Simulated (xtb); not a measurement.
ZnHSF: geometry relaxation (part 1 of 3)

System: ZnHSF.
Method: GFN2-xTB (xtb 6.7.1 later snapshot).

The geometry comes from this level: PBE0-D4/def2-TZVP.

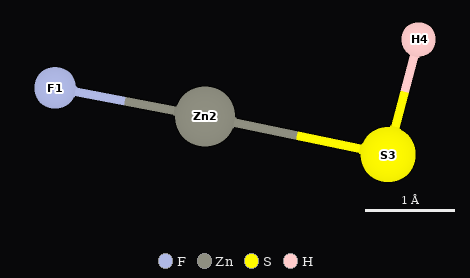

Fig. 1: The structure as given in the input (ball-and-stick view, seen at a tilt; atoms are numbered from 1 in the order of the input). Sticks mark near contacts. Bond lengths as drawn: F–Zn 1.75 Å, H–S 1.35 Å and S–Zn 2.14 Å.

**Input file (mol.coord)**
```
$coord
     -0.752677915438      0.495108244652      4.472414819152  f
     -0.591484277008      0.277033849870      1.181456773116  zn
     -0.453534269910      0.033448152406     -2.855376174310  s
      1.902765234886     -0.919729704855     -2.836856858288  h
$end
```

Run on 1 thread of Arm Neoverse V2, 24 GiB of memory available, shared host.

Launched with:
```bash
xtb mol.coord --gfn 2 --opt tight > out.txt
```

**The program's output**
```
* xtb version 6.7.1
   ID    Z sym.   atoms
    1    9 f      1
    2   30 zn     2
    3   16 s      3
    4    1 h      4

           -------------------------------------------------
          |                Calculation Setup                |
           -------------------------------------------------

          program call               : xtb mol.coord --gfn 2 --opt tight
          coordinate file            : mol.coord
          omp threads                :                     1

           -------------------------------------------------
          |                 G F N 2 - x T B                 |
           -------------------------------------------------

      * Hamiltonian:
        H0-scaling (s, p, d)           1.850000    2.230000    2.230000
        zeta-weighting                 0.500000
      * Dispersion:
        s8                             2.700000
        a1                             0.520000
        a2                             5.000000
        s9                             5.000000
      * Repulsion:
        kExp                           1.500000    1.000000
        rExp                           1.000000
      * Coulomb:
        alpha                          2.000000
        third order                    shell-resolved
        anisotropic                    true
        a3                             3.000000
        a5                             4.000000
        cn-shift                       1.200000
        cn-exp                         4.000000
        max-rad                        5.000000

          ...................................................
          :                      SETUP                      :
          :.................................................:
          :  # basis functions                  19          :
          :  # atomic orbitals                  18          :
          :  # shells                            8          :
          :  # electrons                        16          :
          :  max. iterations                   250          :
          :  Hamiltonian                  GFN2-xTB          :
          :  restarted?                      false          :
          :  GBSA solvation                  false          :
          :  PC potential                    false          :
          :  electronic temp.          300.0000000     K    :
          :  accuracy                    1.0000000          :
          :  -> integral cutoff          0.2500000E+02      :
          :  -> integral neglect         0.1000000E-07      :
          :  -> SCF convergence          0.1000000E-05 Eh   :
          :  -> wf. convergence          0.1000000E-03 e    :
          :  Broyden damping             0.4000000          :
          :  net charge                          0          :
          :  unpaired electrons                  0          :
          ...................................................

 iter      E             dE          RMSdq      gap      omega  full diag
   1     -9.0782661 -0.907827E+01  0.158E+01    4.00       0.0  T
   2     -9.0821003 -0.383418E-02  0.774E+00    4.18       1.0  T
   3     -9.0557943  0.263060E-01  0.351E+00    3.22       1.0  T
   4     -9.0882437 -0.324495E-01  0.708E-01    3.68       1.0  T
   5     -9.0882611 -0.173364E-04  0.313E-01    3.73       1.0  T
   6     -9.0884608 -0.199763E-03  0.717E-02    3.70       1.0  T
   7     -9.0884653 -0.449756E-05  0.317E-02    3.70       1.6  T
   8     -9.0884660 -0.728097E-06  0.805E-03    3.70       6.2  T
   9     -9.0884660  0.156896E-07  0.376E-03    3.70      13.3  T
  10     -9.0884661 -0.387868E-07  0.110E-03    3.70      45.7  T
  11     -9.0884661 -0.318321E-09  0.246E-04    3.70     202.9  T
  12     -9.0884661 -0.129941E-10  0.625E-05    3.70     799.5  T

   *** convergence criteria satisfied after 12 iterations ***

         #    Occupation            Energy/Eh            Energy/eV
      -------------------------------------------------------------
         1        2.0000           -0.7849445             -21.3594
         2        2.0000           -0.7542522             -20.5242
         3        2.0000           -0.5437971             -14.7975
         4        2.0000           -0.5283862             -14.3781
         5        2.0000           -0.4765998             -12.9689
         6        2.0000           -0.4757219             -12.9451
         7        2.0000           -0.4629645             -12.5979
         8        2.0000           -0.4293835             -11.6841 (HOMO)
         9                         -0.2933881              -7.9835 (LUMO)
        10                         -0.1980215              -5.3884
        11                         -0.1215011              -3.3062
        12                         -0.1174689              -3.1965
        13                         -0.0485136              -1.3201
       ...                                ...                  ...
        18                          0.8265076              22.4904
      -------------------------------------------------------------
                  HL-Gap            0.1359954 Eh            3.7006 eV
             Fermi-level           -0.3613858 Eh           -9.8338 eV

 SCC (total)                   0 d,  0 h,  0 min,  0.002 sec
 SCC setup                      ...        0 min,  0.000 sec (  2.780%)
 Dispersion                     ...        0 min,  0.000 sec (  0.983%)
 classical contributions        ...        0 min,  0.000 sec (  0.224%)
 integral evaluation            ...        0 min,  0.000 sec ( 14.608%)
 iterations                     ...        0 min,  0.001 sec ( 63.367%)
 molecular gradient             ...        0 min,  0.000 sec ( 15.746%)
 printout                       ...        0 min,  0.000 sec (  1.789%)

         :::::::::::::::::::::::::::::::::::::::::::::::::::::
         ::                     SUMMARY                     ::
         :::::::::::::::::::::::::::::::::::::::::::::::::::::
         :: total energy              -9.072763556162 Eh    ::
         :: gradient norm              0.029117101607 Eh/a0 ::
         :: HOMO-LUMO gap              3.700623824825 eV    ::
         ::.................................................::
         :: SCC energy                -9.088466087572 Eh    ::
         :: -> isotropic ES            0.084355853848 Eh    ::
         :: -> anisotropic ES          0.002284681979 Eh    ::
         :: -> anisotropic XC          0.000507643298 Eh    ::
         :: -> dispersion             -0.001542392479 Eh    ::
         :: repulsion energy           0.015702531410 Eh    ::
         :: add. restraining           0.000000000000 Eh    ::
         :: total charge              -0.000000000000 e     ::
         :::::::::::::::::::::::::::::::::::::::::::::::::::::

      -----------------------------------------------------------
     |                   =====================                   |
     |                        A N C O P T                        |
     |                   =====================                   |
     |               Approximate Normal Coordinate               |
     |                Rational Function Optimizer                |
      -----------------------------------------------------------

          ...................................................
          :                      SETUP                      :
          :.................................................:
          :   optimization level             tight          :
          :   max. optcycles                   200          :
          :   ANC micro-cycles                  20          :
          :   degrees of freedom                 6          :
          :.................................................:
          :   RF solver                   davidson          :
          :   write xtbopt.log                true          :
          :   linear?                        false          :
          :   energy convergence         0.1000000E-05 Eh   :
          :   grad. convergence          0.8000000E-03 Eh/α :
          :   maximum RF displ.          1.0000000          :
          :   Hlow (freq-cutoff)         0.1000000E-01      :
          :   Hmax (freq-cutoff)         5.0000000          :
          :   S6 in model hess.         20.0000000          :
          ...................................................

generating ANC from exact Hessian ...
Using Lindh-Hessian (1995)
 Shifting diagonal of input Hessian by    9.9976019042031239E-003
 Lowest  eigenvalues of input Hessian
    0.000000    0.000000    0.000000    0.000000    0.000000    0.000000
    0.010000    0.015346    0.029698    0.161370    0.793430    1.033342
 Highest eigenvalues
    0.010000    0.015346    0.029698    0.161370    0.793430    1.033342

........................................................................
.............................. CYCLE    1 ..............................
........................................................................

 iter      E             dE          RMSdq      gap      omega  full diag
   1     -9.0884661 -0.908847E+01  0.948E-06    3.70       0.0  T
   2     -9.0884661 -0.106581E-13  0.872E-06    3.70    5736.7  T
   3     -9.0884661 -0.976996E-13  0.408E-06    3.70   12247.1  T
     SCC iter.                  ...        0 min,  0.000 sec
     gradient                   ...        0 min,  0.000 sec
 * total energy  :    -9.0727636 Eh     change       -0.3213430E-11 Eh
   gradient norm :     0.0291171 Eh/α   predicted     0.0000000E+00 (-100.00%)
   displ. norm   :     0.1749477 α      lambda       -0.2815573E-02
   maximum displ.:     0.1348926 α      in ANC's #2, #4, #6, ...

........................................................................
.............................. CYCLE    2 ..............................
........................................................................

 iter      E             dE          RMSdq      gap      omega  full diag
   1     -9.0885091 -0.908851E+01  0.662E-01    3.29       0.0  T
   2     -9.0885491 -0.400070E-04  0.465E-01    3.35       1.0  T
   3     -9.0886109 -0.618315E-04  0.364E-01    3.27       1.0  T
   4     -9.0887845 -0.173539E-03  0.528E-02    3.30       1.0  T
   5     -9.0887907 -0.623881E-05  0.304E-02    3.31       1.6  T
   6     -9.0887915 -0.823177E-06  0.381E-03    3.31      13.1  T
   7     -9.0887915 -0.110181E-07  0.653E-04    3.31      76.6  T
   8     -9.0887915 -0.721300E-09  0.267E-04    3.31     187.1  T
     SCC iter.                  ...        0 min,  0.000 sec
     gradient                   ...        0 min,  0.000 sec
 * total energy  :    -9.0744979 Eh     change       -0.1734296E-02 Eh
   gradient norm :     0.0103650 Eh/α   predicted    -0.1450875E-02 ( -16.34%)
   displ. norm   :     0.1079997 α      lambda       -0.4343572E-03
   maximum displ.:     0.0835562 α      in ANC's #2, #3, #4, ...

........................................................................
.............................. CYCLE    3 ..............................
........................................................................

 iter      E             dE          RMSdq      gap      omega  full diag
   1     -9.0891336 -0.908913E+01  0.467E-01    3.15       0.0  T
   2     -9.0891380 -0.438918E-05  0.280E-01    3.18       1.0  T
   3     -9.0890165  0.121440E-03  0.247E-01    3.12       1.0  T
   4     -9.0891710 -0.154473E-03  0.182E-02    3.16       2.8  T
   5     -9.0891719 -0.874053E-06  0.119E-02    3.16       4.2  T
   6     -9.0891720 -0.156400E-06  0.157E-03    3.16      31.8  T
   7     -9.0891720 -0.174581E-08  0.285E-04    3.16     175.3  T
   8     -9.0891720 -0.470237E-10  0.941E-05    3.16     531.6  T
     SCC iter.                  ...        0 min,  0.000 sec
     gradient                   ...        0 min,  0.000 sec
 * total energy  :    -9.0748081 Eh     change       -0.3102515E-03 Eh
   gradient norm :     0.0044695 Eh/α   predicted    -0.2197122E-03 ( -29.18%)
   displ. norm   :     0.1860412 α      lambda       -0.3360092E-03
   maximum displ.:     0.1497170 α      in ANC's #2, #3, #4, ...

........................................................................
.............................. CYCLE    4 ..............................
........................................................................

 iter      E             dE          RMSdq      gap      omega  full diag
   1     -9.0893750 -0.908937E+01  0.895E-01    3.00       0.0  T
   2     -9.0893704  0.458490E-05  0.512E-01    3.03       1.0  T
   3     -9.0890189  0.351425E-03  0.381E-01    2.95       1.0  T
   4     -9.0894169 -0.397909E-03  0.181E-02    3.01       2.8  T
   5     -9.0894169 -0.926019E-07  0.147E-02    3.01       3.4  T
   6     -9.0894173 -0.313986E-06  0.211E-03    3.01      23.7  T
   7     -9.0894173 -0.154789E-08  0.457E-04    3.01     109.5  T
   8     -9.0894173 -0.137446E-09  0.117E-04    3.01     426.9  T
     SCC iter.                  ...        0 min,  0.000 sec
     gradient                   ...        0 min,  0.000 sec
 * total energy  :    -9.0750718 Eh     change       -0.2636489E-03 Eh
   gradient norm :     0.0045034 Eh/α   predicted    -0.1738221E-03 ( -34.07%)
   displ. norm   :     0.3593347 α      lambda       -0.5318176E-03
   maximum displ.:     0.2603082 α      in ANC's #2, #3, #6, ...
```

Time and hardware: the xtb run behind this (4 atoms in its input) took 0.04 s of wall time on one thread of Arm Neoverse V2. The machine was shared with other jobs, which can slow a run.
